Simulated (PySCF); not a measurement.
## Two runs on C₂H₈O₂Si

System: C₂H₈O₂Si, SMILES CC[SiH](O)O.
Method of run A: GIAO PBE0/6-31G* NMR shielding, non-relativistic, gas phase (PySCF 2.14.0).

The geometry comes from this level: PBE0-D3(BJ)/def2-SVP. Text and figures count atoms from 1; the logs count them from 0 in places.

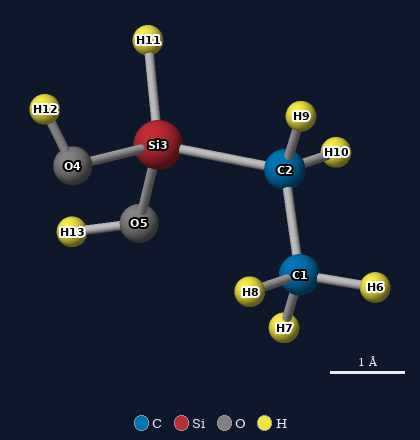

The input geometry (ball-and-stick view, seen at a tilt; atoms are numbered from 1 in the order of the input).

### Input file, run A
```
{"job": {"kind": "nmr", "xc": "PBE0", "basis": "6-31G*", "pop": true}, "charge": 0, "multiplicity": 1}
C      1.611762    -0.601281    -0.139523
C      0.737178     0.618837    -0.416242
Si    -1.055486     0.364433     0.018109
O     -1.275569    -0.039021     1.623027
O     -1.570890    -0.923489    -0.894990
H      2.662559    -0.425268    -0.417705
H      1.255072    -1.475360    -0.705173
H      1.588038    -0.872032     0.927548
H      1.098258     1.500503     0.142975
H      0.781676     0.902184    -1.482982
H     -1.857654     1.601638    -0.256300
H     -1.597526     0.655046     2.203164
H     -2.398702    -1.329476    -0.622391
```

The first line tells a small driver script what to run in PySCF; the rest is the geometry in Å.

Launched with:
```bash
OMP_NUM_THREADS=1 python <driver script> task.json out
```

Hardware: 1 CPU thread, shared host.

### Output (run A)
```
coarse grid: 10928 points
cycle   1  E = -520.5183659872  dE =  4.099e-01  |g| = 9.621e-01  |ddm| = 3.022e+00
cycle   2  E = -520.3149452348  dE =  2.034e-01  |g| = 1.398e+00  |ddm| = 1.817e+00
cycle   3  E = -520.6986071205  dE = -3.837e-01  |g| = 8.226e-02  |ddm| = 1.185e+00
cycle   4  E = -520.6998170561  dE = -1.210e-03  |g| = 4.082e-02  |ddm| = 1.056e-01
cycle   5  E = -520.7002456402  dE = -4.286e-04  |g| = 5.057e-03  |ddm| = 3.996e-02
cycle   6  E = -520.7002522297  dE = -6.589e-06  |g| = 1.010e-03  |ddm| = 5.670e-03
final grid: 99736 points
cycle   7  E = -520.6467036760  dE = -1.370e-05  |g| = 7.421e-03  |ddm| = 1.403e-02
cycle   8  E = -520.6466944620  dE =  9.214e-06  |g| = 9.936e-03  |ddm| = 1.427e-02
cycle   9  E = -520.6467168280  dE = -2.237e-05  |g| = 6.901e-04  |ddm| = 7.993e-03
cycle  10  E = -520.6467169259  dE = -9.798e-08  |g| = 1.075e-04  |ddm| = 5.772e-04
cycle  11  E = -520.6467169284  dE = -2.478e-09  |g| = 3.363e-05  |ddm| = 1.225e-04
cycle  12  E = -520.6467169286  dE = -1.965e-10  |g| = 1.626e-05  |ddm| = 3.735e-05
converged SCF energy = -520.6467169286

GIAO shielding tensors (ppm)
atom      isotropic    diamagn.    paramagn.     s11        s22        s33       span
  0 C      187.329     246.486     -59.157    183.152    184.029    194.806     11.653
  1 C      183.200     248.735     -65.535    175.366    183.387    190.847     15.481
  2 Si     414.678     880.043    -465.364    375.373    418.830    449.832     74.459
  3 O      286.564     390.512    -103.949    243.471    289.614    326.607     83.136
  4 O      287.231     390.044    -102.813    243.467    298.783    319.443     75.975
  5 H       30.947      29.156       1.791     25.950     28.737     38.153     12.203
  6 H       30.604      29.684       0.920     25.529     30.108     36.174     10.645
  7 H       30.737      29.821       0.915     25.939     29.908     36.363     10.424
  8 H       31.634      30.277       1.357     27.711     29.656     37.534      9.822
  9 H       31.281      30.020       1.261     27.584     29.180     37.080      9.496
 10 H       26.570      29.296      -2.726     23.376     23.789     32.546      9.170
 11 H       30.869      28.331       2.537     23.740     25.406     43.459     19.719
 12 H       30.685      27.768       2.917     22.990     26.053     43.014     20.024
```

For run B the input was changed thus:
```diff
-"basis": "6-31G*"
+"basis": "def2-TZVP"
```

How does run B compare with run A?

The total energy of run B is 96.9 kcal/mol lower, which measures the change of settings and not a stability. The HOMO goes from −7.78 to −8.00 eV. The LUMO goes from 1.60 to 0.69 eV. The dipole moment goes from 1.84 to 1.64 D. Of all shieldings, the largest change is that of Si3, by −71.7 ppm. The SCF takes 13 iterations against 12. The basis functions go from 90 to 209.

### Output (run B)
```
coarse grid: 10928 points
cycle   1  E = -520.6213370385  dE =  3.844e-01  |g| = 1.012e+00  |ddm| = 2.520e+00
cycle   2  E = -520.3491478771  dE =  2.722e-01  |g| = 1.574e+00  |ddm| = 1.810e+00
cycle   3  E = -520.8057815631  dE = -4.566e-01  |g| = 9.214e-02  |ddm| = 1.298e+00
cycle   4  E = -520.8070832004  dE = -1.302e-03  |g| = 5.049e-02  |ddm| = 9.282e-02
cycle   5  E = -520.8076981287  dE = -6.149e-04  |g| = 7.164e-03  |ddm| = 3.806e-02
cycle   6  E = -520.8077102837  dE = -1.215e-05  |g| = 1.507e-03  |ddm| = 6.015e-03
cycle   7  E = -520.8077105360  dE = -2.523e-07  |g| = 9.594e-04  |ddm| = 1.455e-03
final grid: 99736 points
cycle   8  E = -520.8010757690  dE = -4.405e-05  |g| = 7.905e-03  |ddm| = 3.149e-02
cycle   9  E = -520.8010648033  dE =  1.097e-05  |g| = 1.074e-02  |ddm| = 1.096e-02
cycle  10  E = -520.8010885436  dE = -2.374e-05  |g| = 8.488e-04  |ddm| = 6.575e-03
cycle  11  E = -520.8010886520  dE = -1.083e-07  |g| = 2.910e-04  |ddm| = 6.178e-04
cycle  12  E = -520.8010886710  dE = -1.901e-08  |g| = 4.180e-05  |ddm| = 2.093e-04
cycle  13  E = -520.8010886713  dE = -3.243e-10  |g| = 1.518e-05  |ddm| = 3.528e-05
converged SCF energy = -520.8010886713

GIAO shielding tensors (ppm)
atom      isotropic    diamagn.    paramagn.     s11        s22        s33       span
  0 C      180.848     243.910     -63.063    176.341    177.404    188.798     12.457
  1 C      174.510     245.012     -70.502    165.363    174.659    183.509     18.146
  2 Si     343.018     875.528    -532.510    297.886    347.290    383.877     85.991
  3 O      278.886     382.948    -104.061    228.054    283.076    325.529     97.475
  4 O      276.779     382.591    -105.812    229.609    294.932    305.797     76.188
  5 H       30.461      28.672       1.789     25.722     27.989     37.672     11.950
  6 H       30.264      29.710       0.555     25.426     29.591     35.777     10.351
  7 H       30.368      29.838       0.530     25.777     29.379     35.949     10.172
  8 H       31.034      30.248       0.786     27.435     29.023     36.644      9.208
  9 H       30.705      29.947       0.757     27.297     28.627     36.190      8.893
 10 H       25.987      29.580      -3.593     23.088     23.586     31.285      8.197
 11 H       30.549      29.226       1.322     23.372     24.909     43.365     19.992
 12 H       30.459      28.584       1.875     23.033     25.713     42.631     19.598
```

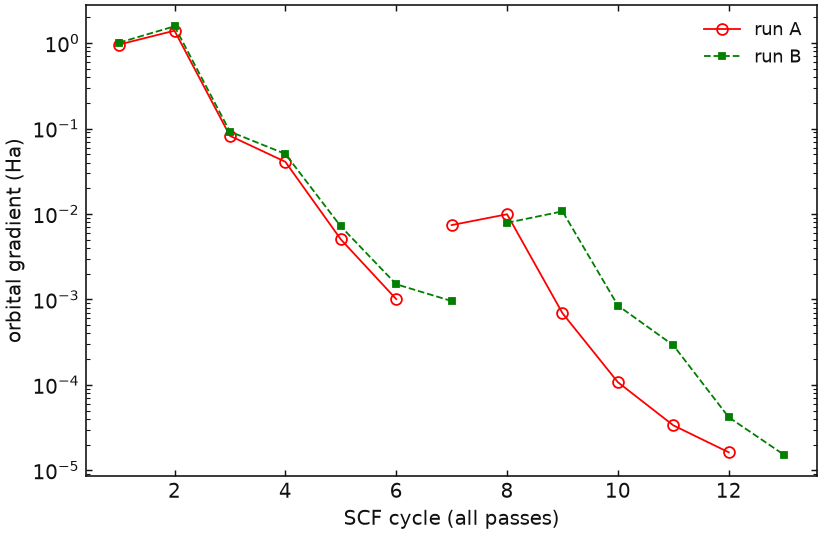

Convergence of the two runs: orbital gradient against the SCF cycle. A break in a curve parts two SCF passes (coarse and final grid). Run A takes 12 cycles in all, and run B takes 13.

### The two runs side by side

```csv
quantity,run A,run B
outcome,converged,converged
total energy (hartree),−520.646717,−520.801089
HOMO (eV),−7.78,−8.00
LUMO (eV),1.60,0.69
dipole moment (D),1.84,1.64
shielding of C1 (ppm),187.3,180.8
shielding of C2 (ppm),183.2,174.5
shielding of Si3 (ppm),414.7,343.0
shielding of O4 (ppm),286.6,278.9
shielding of O5 (ppm),287.2,276.8
shielding of H9 (ppm),31.6,31.0
shielding of H11 (ppm),26.6,26.0
SCF iterations,12,13
basis functions,90,209
wall time (shared host),8.2 s,26 s
```

Hardware used for the timed runs behind this: one thread of Arm Neoverse V1. The machines were shared with other jobs.
